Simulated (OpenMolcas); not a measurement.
# A workflow on SnH2Cl2 (SMILES [Cl][SnH2][Cl])

Aim: a single-point energy (HF/ANO-R0), then a single-point energy (CASSCF(2,2)/ANO-R1), then the energy along one coordinate (CASPT2(2,2)/ANO-R1), then an energy scan (SC-NEVPT2(2,2)/ANO-R1), then the energy along one coordinate (MC-PDFT[tPBE](2,2)/ANO-R1) of SnH2Cl2. 

The calculation is run with OpenMolcas 26.06.

### 1 The molecule

The species is SnH2Cl2 (5 atoms), meant as a singlet with charge 0. SMILES: `[Cl][SnH2][Cl]`. The coordinates come from a PBE0-D4/def2-TZVP relaxation.

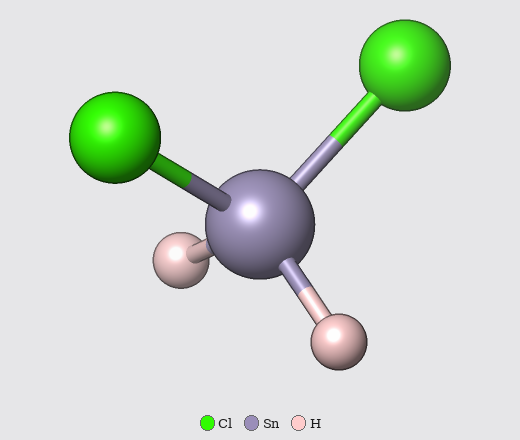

The structure, seen from a chosen angle (chlorine green, tin purple, hydrogen pink).

### 2 The energy at HF/ANO-R0 (sfX2C) (run 1)

Input file coord.xyz:

```xyz
5

Cl    -1.795300    -0.326200     1.206500
Sn     0.192400    -0.102900     0.038600
Cl    -0.250400     1.295500    -1.753900
H      0.602200    -1.626300    -0.582100
H      1.301000     0.686300     1.049400
```

Input file step1.input:

```
* Cl2H2Sn Hartree-Fock

&GATEWAY
 Coord
 coord.xyz
 Basis
 ANO-R0
 Group
 NoSym

&SEWARD

&SCF
 PrOrbitals
 0

&LOCALISATION
 Occupied
 Freeze
 Pipek-Mezey

&LOCALISATION
 FileOrb
 $Project.LocOrb
 Virtual
 Pipek-Mezey
```

Launch:

```sh
$ export MOLCAS_MEM=1860
$ pymolcas step1.input > step1.log
```

The program printed:

```text
--- Start Module: gateway ---
[...]
--- Stop Module: gateway /rc=_RC_ALL_IS_WELL_ ---
[...]
      Basis functions           47
[...]
       Convergence after   9 Iterations
[...]
::    Total SCF energy                              -7096.5924803001
[...]
      Total spin, S                                     0.0000000000
[...]
      Total electronic charge=   86.000000
      Total            charge=   -0.000000
[...]
      Dipole Moment (debye):
      Origin of the operator (angstrom)=   -0.2426    0.1074   -0.0732
                   X=  2.0869E-01               Y= -1.0080E-01               Z=  5.3748E-02           Total=  2.3791E-01
      Quadrupole Moment (debye*angstrom):
[...]
--- Start Module: localisation ---
[...]
--- Stop Module: localisation /rc=_RC_ALL_IS_WELL_ ---
--- Start Module: localisation ---
[...]
--- Stop Module: localisation /rc=_RC_ALL_IS_WELL_ ---
[...]
```

It took 9.9 s on 1 thread of Intel Xeon Platinum 8259CL at 2.50GHz (Skylake/Cascade Lake), shared host; peak memory 0.41 GiB.

### 3 The energy at CASSCF(2,2)/ANO-R1 (sfX2C, RICD fitting) (run 2)

coord.xyz is that of step 2.

Input file step2.input:

```
* Cl2H2Sn CASSCF
>>> EXPORT MOLCAS_PRINT=2

&gateway
 coord=coord.xyz
 basis=ANO-R0
 group=NoSym

&seward

&rasscf
 fileorb=$CurrDir/step1.LocOrb
 alter=2
 1 38 43
 1 44 45
 spin=1
 nactel=2 0 0
 inactive=42
 ras2=2
 orblisting=Nothing
>>> COPY $Project.RunFile RUNFIL1
>>> COPY $Project.RasOrb INPORB

&gateway
 coord=coord.xyz
 basis=ANO-R1
 group=NoSym
 ricd

&seward
>>> COPY $Project.RunFile RUNFIL2

&expbas

&rasscf
 fileorb=$Project.ExpOrb
 spin=1
 nactel=2 0 0
 inactive=42
 ras2=2
 orblisting=Nothing
 orbappear=Compact
```

Launch:

```sh
$ export MOLCAS_MEM=1860
$ pymolcas step2.input > step2.log
```

The program printed:

```text
--- Start Module: gateway ---
[...]
--- Stop Module: gateway /rc=_RC_ALL_IS_WELL_ ---
[...]
      Basis functions           47
[...]
      Number of active orbitals                  2
[...]
      Spin quantum number                      0.0
[...]
      Active orbitals                            2
[...]
      Number of CSFs                             3
[...]
      Number of root(s) required                 1
[...]
      Convergence after 10 iterations
[...]
      printout of CI-coefficients larger than  0.05 for root  1
      energy=   -7096.603758
      conf/sym  11     Coeff  Weight
             1  20   0.99203 0.98413
             3  02  -0.12597 0.01587
      Natural orbitals and occupation numbers for root  1
      sym 1:   1.968263   0.031737
      ************************************************************************************************************************
      *                                                    Final results                                                     *
[...]
::    RASSCF root number  1 Total energy:  -7096.60375757
[...]
      Basis functions           89
[...]
--- Start Module: expbas ---
[...]
--- Stop Module: expbas /rc=_RC_ALL_IS_WELL_ ---
--- Start Module: rasscf ---
[...]
      Convergence after 26 iterations
[...]
      Natural orbitals and occupation numbers for root  1
      sym 1:   1.985424   0.014576
      ************************************************************************************************************************
      *                                                    Final results                                                     *
[...]
::    RASSCF root number  1 Total energy:  -7096.92975558
[...]
      Total electronic charge=   86.000000
      Total            charge=   -0.000000
[...]
      Dipole Moment (debye):
      Origin of the operator (angstrom)=   -0.2426    0.1074   -0.0732
                   X=  2.4627E+00               Y= -1.3061E+00               Z=  7.9689E-01           Total=  2.8993E+00
      Quadrupole Moment (debye*angstrom):
[...]
--- Stop Module: rasscf /rc=_RC_ALL_IS_WELL_ ---
[...]
```

Wall time 43 s (1 thread of Intel Xeon Platinum 8259CL at 2.50GHz (Skylake/Cascade Lake), shared host); peak memory 0.42 GiB.

### 4 The energy along one coordinate at CASPT2(2,2)/ANO-R1 (sfX2C, RICD fitting, ipea shift 0.25 Eh, pt2 variant SS) (run 3)

Input file step3.inp:

```
* Cl2H2Sn CASPT2
>>> EXPORT MOLCAS_PRINT=2
>>> COPY $CurrDir/step2.RasOrb $Project.RasOrb
>>> ForEach K in (1, 2, 3, 4, 5, 6, 7, 8, 9)

&GATEWAY
  Coord=$CurrDir/point$K.xyz
  Basis=ANO-R1
  Group=NoSym
  RICD

&SEWARD

&RASSCF
  FileOrb=$Project.RasOrb
  Spin=1
  Nactel=2 0 0
  Inactive=42
  Ras2=2
  OrbListing=Nothing
  OrbAppear=Compact

&CASPT2
  Imaginary=0.2
  Frozen=28
>>> EndDo
```

Launch:

```sh
$ export MOLCAS_MEM=1860
$ pymolcas step3.inp > step3.log
```

The program printed:

```text
[...]
      Basis functions           89
[...]
      Number of active orbitals                  2
[...]
      Spin quantum number                      0.0
[...]
      Active orbitals                            2
[...]
      Number of CSFs                             3
[...]
      Number of root(s) required                 1
[...]
      Convergence after 13 iterations
[...]
      Natural orbitals and occupation numbers for root  1
      sym 1:   1.991657   0.008343
      ************************************************************************************************************************
      *                                                    Final results                                                     *
[...]
::    RASSCF root number  1 Total energy:  -7096.90410101
[...]
::    CASPT2 Root  1     Total energy:  -7097.60225521
[...]
      Convergence after 13 iterations
[...]
      Natural orbitals and occupation numbers for root  1
      sym 1:   1.985432   0.014568
      ************************************************************************************************************************
      *                                                    Final results                                                     *
[...]
      Convergence after 18 iterations
[...]
      Natural orbitals and occupation numbers for root  1
      sym 1:   1.533196   0.466804
      ************************************************************************************************************************
      *                                                    Final results                                                     *
[...]
      Convergence after 20 iterations
[...]
      Natural orbitals and occupation numbers for root  1
      sym 1:   1.223660   0.776340
      ************************************************************************************************************************
      *                                                    Final results                                                     *
[...]
      Convergence after 28 iterations
[...]
      Natural orbitals and occupation numbers for root  1
      sym 1:   1.029918   0.970082
      ************************************************************************************************************************
      *                                                    Final results                                                     *
[...]
::    RASSCF root number  1 Total energy:  -7096.81243891
[...]
::    CASPT2 Root  1     Total energy:  -7097.48901427
[...]
      Convergence after  7 iterations
[...]
::    RASSCF root number  1 Total energy:  -7096.81229996
[...]
::    CASPT2 Root  1     Total energy:  -7097.48864395
[...]
```

Run time: 4.4 min. Hardware: 1 thread of Intel Xeon Platinum 8259CL at 2.50GHz (Skylake/Cascade Lake), shared host; peak memory 0.27 GiB.

The scan, from its lowest point:

| Sn2–Cl1 (Å) | energy (kJ/mol) |
| --- | --- |
| 2.085 | 54.3 |
| 2.316 | 0.0 |
| 2.548 | 32.9 |
| 2.895 | 122.4 |
| 3.358 | 233.7 |
| 3.938 | 315.2 |
| 4.632 | 345.5 |
| 5.559 | 351.6 |
| 6.949 | 352.6 |

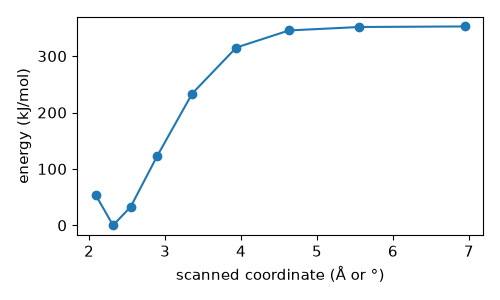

Energy along the scan.

### 5 The energy along one coordinate at SC-NEVPT2(2,2)/ANO-R1 (sfX2C, RICD fitting, pt2 variant SC-NEVPT2) (run 4)

Input file step4.inp:

```
>>> COPY $CurrDir/step2.RasOrb $Project.RasOrb
>>> ForEach K in (1, 2, 3, 4, 5, 6, 7, 8, 9)

&GATEWAY
 Coord = $CurrDir/point$K.xyz
 Basis = ANO-R1
 Group = NoSym
 RICD

&SEWARD

&RASSCF
 FileOrb = $Project.RasOrb
 Spin = 1
 Nactel = 2 0 0
 Inactive = 42
 Ras2 = 2
 OrbListing = Nothing
 OrbAppear = Compact

&CASPT2
 SC-NEVPT2
 Frozen = 28
>>> EndDo
```

Launch:

```sh
$ export MOLCAS_MEM=1860
$ pymolcas step4.inp > step4.log
```

The program printed:

```text
[...]
      Basis functions           89
[...]
      Number of active orbitals                  2
[...]
      Spin quantum number                      0.0
[...]
      Active orbitals                            2
[...]
      Number of CSFs                             3
[...]
      Number of root(s) required                 1
[...]
      Convergence after 13 iterations
[...]
      printout of CI-coefficients larger than  0.05 for root  1
      energy=   -7096.904101
      conf/sym  11     Coeff  Weight
             1  20   0.99791 0.99583
             3  02  -0.06459 0.00417
      Natural orbitals and occupation numbers for root  1
      sym 1:   1.991657   0.008343
      ************************************************************************************************************************
      *                                                    Final results                                                     *
[...]
::    RASSCF root number  1 Total energy:  -7096.90410101
[...]
      E2 (Variational):          -0.6907261029
[...]
::    SC-NEVPT2 Root  1     Total energy:  -7097.59471289
[...]
      Convergence after 13 iterations
[...]
      Natural orbitals and occupation numbers for root  1
      sym 1:   1.985432   0.014568
      ************************************************************************************************************************
      *                                                    Final results                                                     *
[...]
      Convergence after 18 iterations
[...]
      Natural orbitals and occupation numbers for root  1
      sym 1:   1.533196   0.466804
      ************************************************************************************************************************
      *                                                    Final results                                                     *
[...]
      Convergence after 20 iterations
[...]
      Natural orbitals and occupation numbers for root  1
      sym 1:   1.223660   0.776340
      ************************************************************************************************************************
      *                                                    Final results                                                     *
[...]
      Convergence after 28 iterations
[...]
::    RASSCF root number  1 Total energy:  -7096.81243891
[...]
::    SC-NEVPT2 Root  1     Total energy:  -7097.48699999
[...]
      Convergence after  7 iterations
[...]
::    RASSCF root number  1 Total energy:  -7096.81229996
[...]
      E2 (Variational):          -0.6743430505
[...]
      Reference weight:           0.83153
[...]
::    SC-NEVPT2 Root  1     Total energy:  -7097.48664301
[...]
```

It took 4.2 min on 1 thread of Intel Xeon Platinum 8259CL at 2.50GHz (Skylake/Cascade Lake), shared host; peak memory 0.27 GiB.

The scan, from its lowest point:

| Sn2–Cl1 (Å) | energy (kJ/mol) |
| --- | --- |
| 2.085 | 60.6 |
| 2.316 | 0.0 |
| 2.548 | 16.3 |
| 2.895 | 107.0 |
| 3.358 | 221.7 |
| 3.938 | 306.9 |
| 4.632 | 337.6 |
| 5.559 | 343.4 |
| 6.949 | 344.3 |

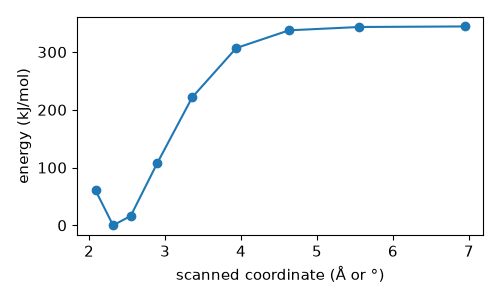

Energy along the scan.

### 6 An energy scan at MC-PDFT[tPBE](2,2)/ANO-R1 (sfX2C, RICD fitting) (run 5)

Input file step5.inp:

```
* Cl2H2Sn MC-PDFT
>>> COPY $CurrDir/step2.RasOrb $Project.RasOrb
>>> ForEach K in (1, 2, 3, 4, 5, 6, 7, 8, 9)

&gateway
 coord = $CurrDir/point$K.xyz
 basis = ANO-R1
 group = NoSym
 ricd

&seward

&rasscf
 fileorb = $Project.RasOrb
 spin = 1
 nactel = 2 0 0
 inactive = 42
 ras2 = 2
 orblisting = Nothing
 orbappear = Compact

&mcpdft
 ksdft = T:PBE
>>> EndDo
```

Launch:

```sh
$ export MOLCAS_MEM=1860
$ pymolcas step5.inp > step5.log
```

The program printed:

```text
--- Start Module: gateway ---
[...]
      Basis functions           89
[...]
      Number of active orbitals                  2
[...]
      Spin quantum number                      0.0
[...]
      Active orbitals                            2
[...]
      Number of CSFs                             3
[...]
      Number of root(s) required                 1
[...]
      Convergence after 13 iterations
[...]
      printout of CI-coefficients larger than  0.05 for root  1
      energy=   -7096.904101
      conf/sym  11     Coeff  Weight
             1  20   0.99791 0.99583
             3  02  -0.06459 0.00417
      Natural orbitals and occupation numbers for root  1
      sym 1:   1.991657   0.008343
      ************************************************************************************************************************
      *                                                    Final results                                                     *
[...]
::    RASSCF root number  1 Total energy:  -7096.90410101
[...]
::    MCPDFT root number  1 Total energy:  -7100.26467503
[...]
      Convergence after 13 iterations
[...]
      Natural orbitals and occupation numbers for root  1
      sym 1:   1.985432   0.014568
      ************************************************************************************************************************
      *                                                    Final results                                                     *
[...]
      Convergence after 18 iterations
[...]
      Natural orbitals and occupation numbers for root  1
      sym 1:   1.533196   0.466804
      ************************************************************************************************************************
      *                                                    Final results                                                     *
[...]
      Convergence after 20 iterations
[...]
      Natural orbitals and occupation numbers for root  1
      sym 1:   1.223660   0.776340
      ************************************************************************************************************************
      *                                                    Final results                                                     *
[...]
      Convergence after 28 iterations
[...]
::    RASSCF root number  1 Total energy:  -7096.81243891
[...]
::    MCPDFT root number  1 Total energy:  -7100.14368416
[...]
      Convergence after  7 iterations
[...]
::    RASSCF root number  1 Total energy:  -7096.81229996
[...]
      Total electronic charge=   86.000000
      Total            charge=   -0.000000
[...]
::    MCPDFT root number  1 Total energy:  -7100.14347968
[...]
```

Wall time 4.5 min (1 thread of Intel Xeon Platinum 8259CL at 2.50GHz (Skylake/Cascade Lake), shared host); peak memory 0.27 GiB.

The scan, from its lowest point:

| Sn2–Cl1 (Å) | energy (kJ/mol) |
| --- | --- |
| 2.085 | 61.1 |
| 2.316 | 0.0 |
| 2.548 | 23.5 |
| 2.895 | 104.6 |
| 3.358 | 214.2 |
| 3.938 | 319.8 |
| 4.632 | 369.5 |
| 5.559 | 378.7 |
| 6.949 | 379.3 |

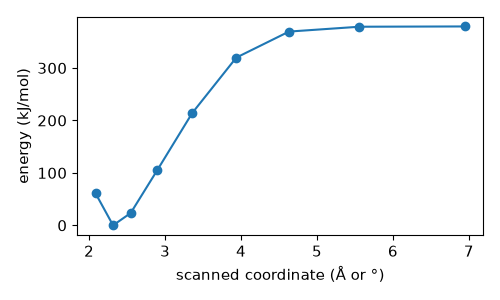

Energy along the scan.

### 7 Summary of results

| quantity | value |
| --- | --- |
| run 1, HF/ANO-R0: total energy | -7096.59248 Eh |
| run 1, HF/ANO-R0: dipole moment | 0.24 D |
| run 1, HF/ANO-R0: HOMO energy | -11.85 eV |
| run 1, HF/ANO-R0: LUMO energy | 0.98 eV |
| run 1, HF/ANO-R0: HOMO–LUMO gap | 12.83 eV |
| run 2, CASSCF(2,2)/ANO-R1: total energy | -7096.92976 Eh |
| run 2, CASSCF(2,2)/ANO-R1: dipole moment (CASSCF density) | 2.90 D |
| run 3, CASPT2(2,2)/ANO-R1: lowest energy of the scan | -7097.62293 Eh |
| run 4, SC-NEVPT2(2,2)/ANO-R1: lowest energy of the scan | -7097.61778 Eh |
| run 5, MC-PDFT[tPBE](2,2)/ANO-R1: lowest energy of the scan | -7100.28794 Eh |
